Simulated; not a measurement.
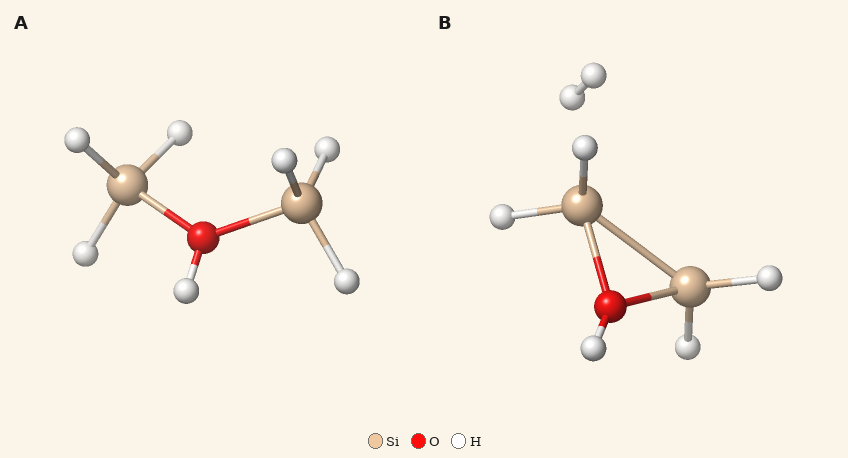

2 stationary structures of one formula. The species has charge +1 and is a spin singlet. Geometries: PBE0-D4/def2-TZVP. Electronic energies: RHF-CCSD(T) (frozen core)/def2-TZVPP, without zero-point energy. No frequency run is at hand to confirm each as a minimum. Each is one conformer, not always the lowest.

Which is lowest in energy, and by how much?

Answer. A is lowest; B lies 168.9 kJ/mol above it.

Give E(B) − E(A) in kJ/mol at these levels too: PBE-D4/def2-TZVPP; PBE0-D4/def2-TZVPP; B3LYP-D4/def2-TZVPP; PBE0-D4/def2-TZVP; RHF-CCSD(T) (frozen core)/def2-TZVPP; ωB97M-V/def2-TZVPP; r2SCAN-D4/def2-TZVPP.

```json
{"level": "PBE-D4/def2-TZVPP", "E(B) − E(A) (kJ/mol)": "+130.5"}
{"level": "PBE0-D4/def2-TZVPP", "E(B) − E(A) (kJ/mol)": "+146.1"}
{"level": "B3LYP-D4/def2-TZVPP", "E(B) − E(A) (kJ/mol)": "+159.7"}
{"level": "PBE0-D4/def2-TZVP", "E(B) − E(A) (kJ/mol)": "+146.3"}
{"level": "RHF-CCSD(T) (frozen core)/def2-TZVPP", "E(B) − E(A) (kJ/mol)": "+168.9"}
{"level": "ωB97M-V/def2-TZVPP", "E(B) − E(A) (kJ/mol)": "+158.1"}
{"level": "r2SCAN-D4/def2-TZVPP", "E(B) − E(A) (kJ/mol)": "+148.7"}
```

Cost: 14 timed runs behind this (inputs of 10 atoms) took 2.3 s to 2.1 min of wall time each (median 4.6 s), on 2 threads of Arm Neoverse V1. For example: PBE-D4/def2-TZVPP (2 runs), 2.3 to 2.4 s each; PBE0-D4/def2-TZVP, 2.1 min. The times give a sense of scale, and aren't a controlled comparison. The hosts were shared, so the times are rough. The program was a development build.
